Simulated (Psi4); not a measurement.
# HF/STO-3G run of SCl2O2 (sulfuryl chloride)

What is the energy change on altering one bond length of SCl2O2 (sulfuryl chloride) at HF/STO-3G? 

Program for the calculation: Psi4 1.11.

3 further runs of the same task are left out: 2 that didn't finish, 1 set aside as unsound or not needed.

## (1) The molecule

SCl2O2: 5 atoms, total charge 0, spin state singlet. SMILES: `O=S(=O)(Cl)Cl`. Geometry: relaxed at PBE0-D4/def2-TZVP.

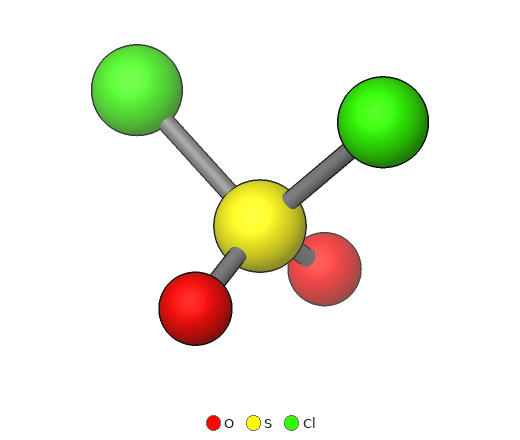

Viewed from a chosen angle; oxygen red, sulfur yellow, chlorine green.

## (2) The energy at HF/STO-3G

input.dat reads:

```
memory 1600 mb

molecule {
  O
  S 1 R2
  O 2 R3 1 A3
  Cl 2 R4 1 A4 3 D4
  Cl 2 R5 1 A5 3 D5

  R2 = 1.415472
  R3 = 1.415621
  A3 = 122.97473
  R4 = 2.012797
  A4 = 107.78315
  D4 = 126.18163
  R5 = 2.012832
  A5 = 107.78165
  D5 = -126.17352
  symmetry c1
  no_reorient
  no_com
}

set puream true
set e_convergence 1e-09
set d_convergence 1e-08
set scf_type pk

E, wfn = energy("scf/STO-3G", return_wfn=True)
oeprop(wfn, "DIPOLE", "MULLIKEN_CHARGES", "WIBERG_LOWDIN_INDICES", title="SCF")
```

Command:

```sh
psi4 input.dat output.dat -n 1
```

output.dat (excerpt; [...] marks lines left out):

```text
[...]
  Running in c1 symmetry.
[...]
  Nuclear repulsion =  404.866166442751819
[...]
  Multiplicity = 1
[...]
  Nalpha       = 33
  Nbeta        = 33
[...]
    Number of basis functions: 37
[...]
   @RHF iter   1: -1449.21047313648955   -1.90713e-01   1.95876e-02 DIIS/ADIIS
[...]
   @RHF iter  12: -1449.61783896887664   -1.36424e-12   4.76451e-09 DIIS
[...]
    Orbital Energies [Eh]
    ---------------------
    Doubly Occupied:
       1A   -103.733756     2A   -103.733735     3A    -91.347665
       4A    -20.255761     5A    -20.255685     6A    -10.424178
       7A    -10.424107     8A     -9.194408     9A     -7.868845
      10A     -7.868795    11A     -7.861682    12A     -7.861411
      13A     -7.861389    14A     -7.861369    15A     -6.829974
      16A     -6.827080    17A     -6.825889    18A     -1.516122
      19A     -1.372899    20A     -1.145118    21A     -1.085511
      22A     -0.813181    23A     -0.709372    24A     -0.669204
      25A     -0.607519    26A     -0.479000    27A     -0.467295
      28A     -0.451765    29A     -0.441136    30A     -0.410769
      31A     -0.406992    32A     -0.397871    33A     -0.394261
[...]
  @RHF Final Energy: -1449.61783896887664
   => Energetics <=
    Nuclear Repulsion Energy =            404.8661664427518190
    One-Electron Energy =               -2812.1605201866314019
    Two-Electron Energy =                 957.6765147750030565
    Total Energy =                      -1449.6178389688766401
[...]
 Multipole Moments:
 ------------------------------------------------------------------------------------
     Multipole            Electronic (a.u.)      Nuclear  (a.u.)        Total (a.u.)
 ------------------------------------------------------------------------------------
 L = 1.  Multiply by 2.5417464519 to convert [e a0] to [Debye]
 Dipole X            :          0.0000675            0.0000894            0.0001568
 Dipole Y            :          1.1177378           -1.2710811           -0.1533433
 Dipole Z            :          0.6070254           -0.6905675           -0.0835421
 Magnitude           :                                                    0.1746238
[...]
  Mulliken Charges: (a.u.)
   Center  Symbol    Alpha    Beta     Spin     Total
       1     O     4.22055  4.22055  0.00000 -0.44110
       2     S     7.33587  7.33587  0.00000  1.32827
       3     O     4.22051  4.22051  0.00000 -0.44102
       4    CL     8.61153  8.61153  0.00000 -0.22306
       5    CL     8.61154  8.61154  0.00000 -0.22308
   Total alpha = 33.00000, Total beta = 33.00000, Total charge =  0.00000
  Wiberg Bond Indices using Orthogonal Lowdin Orbitals:
[...]
```

Wall time 0.86 s (1 thread of AMD EPYC 9R45 (Zen 5), shared host); peak memory 0.18 GiB.

## (3) The distorted shape

cl2o2s.dat reads:

```
memory 1.6 GB

molecule {
  0 1
  O      1.035423     2.666746    -1.699849
  S      0.100823     2.493246    -0.651049
  O     -1.212377     3.020146    -0.694249
  Cl    -0.209600    -1.845200     0.179900
  Cl     0.963023     3.130846     1.052351
  symmetry c1
}

set puream true
set e_convergence 1e-09
set d_convergence 1e-08
set scf_type pk

E, wfn = energy("hf/STO-3G", return_wfn=True)
oeprop(wfn, "DIPOLE", "MAYER_INDICES", "QUADRUPOLE", title="HF")
print_variables()
```

Command:

```sh
psi4 -n 1 cl2o2s.dat cl2o2s.out
```

cl2o2s.out (excerpt; [...] marks lines left out):

```text
[...]
  Running in c1 symmetry.
[...]
  Nuclear repulsion =  322.906335693400251
[...]
  Multiplicity = 1
[...]
  Nalpha       = 33
  Nbeta        = 33
[...]
    Number of basis functions: 37
[...]
   @RHF iter   1: -1449.03355260225339   -3.82458e-01   1.80755e-02 ADIIS/DIIS
[...]
   @RHF iter  75: -1449.47050949224194   -2.72848e-12   1.39290e-09 DIIS
[...]
    Orbital Energies [Eh]
    ---------------------
    Doubly Occupied:
       1A   -103.799248     2A   -103.517943     3A    -91.316758
       4A    -20.359359     5A    -20.359316     6A    -10.484710
       7A    -10.218096     8A     -9.173762     9A     -7.929550
      10A     -7.922038    11A     -7.921902    12A     -7.661220
      13A     -7.657344    14A     -7.657342    15A     -6.809821
      16A     -6.805982    17A     -6.802347    18A     -1.557331
      19A     -1.429134    20A     -1.153672    21A     -0.860012
      22A     -0.856154    23A     -0.726491    24A     -0.711316
      25A     -0.648605    26A     -0.505383    27A     -0.499046
      28A     -0.485432    29A     -0.465309    30A     -0.447155
      31A     -0.301239    32A     -0.301214    33A     -0.211784
[...]
  @RHF Final Energy: -1449.47050949224194
   => Energetics <=
    Nuclear Repulsion Energy =            322.9063356934002513
    One-Electron Energy =               -2649.6416594223860557
    Two-Electron Energy =                 877.2648142367438595
    Total Energy =                      -1449.4705094922419448
[...]
 Multipole Moments:
 ------------------------------------------------------------------------------------
     Multipole            Electronic (a.u.)      Nuclear  (a.u.)        Total (a.u.)
 ------------------------------------------------------------------------------------
 L = 1.  Multiply by 2.5417464519 to convert [e a0] to [Debye]
 Dipole X            :          0.4989858           -0.3294665            0.1695194
 Dipole Y            :          0.8307628            1.8066674            2.6374302
 Dipole Z            :          0.8232229           -1.3714470           -0.5482241
 Magnitude           :                                                    2.6991341
 L = 2.  Multiply by 1.3450342976 to convert [e a0^2] to [Debye ang]
 Quadrupole XX       :       -158.3543693          123.0188458          -35.3355235
 Quadrupole XY       :       -121.1219613          119.6839484           -1.4380129
[...]
```

It took 1 s on 1 thread of AMD EPYC 9R45 (Zen 5), shared host; peak memory 0.18 GiB.

## (4) Results

Level: HF/STO-3G.

| quantity | value |
| --- | --- |
| first shape: total energy | -1449.61784 Eh |
| first shape: dipole moment | 0.44 D |
| first shape: HOMO energy | -10.73 eV |
| first shape: LUMO energy | 2.99 eV |
| first shape: HOMO–LUMO gap | 13.72 eV |
| distorted shape: total energy | -1449.47051 Eh |
| distorted shape: dipole moment | 6.86 D |
| distorted shape: HOMO energy | -5.76 eV |
| distorted shape: LUMO energy | -2.58 eV |
| distorted shape: HOMO–LUMO gap | 3.18 eV |
| energy change with the S2–Cl4 bond stretched from 2.013 to 4.428 Å | 4.009 eV |

One bond (distorted shape) is far stretched, which a spin-restricted single reference describes badly; a broken-symmetry solution may lie lower. With the S2–Cl4 bond stretched from 2.013 to 4.428 Å the energy rises by 4.01 eV (387 kJ/mol). The first shape isn't relaxed at this level, so the change isn't measured from a minimum. A restricted reference can't describe the breaking bond well at this length. The minimal basis adds a large error of its own.
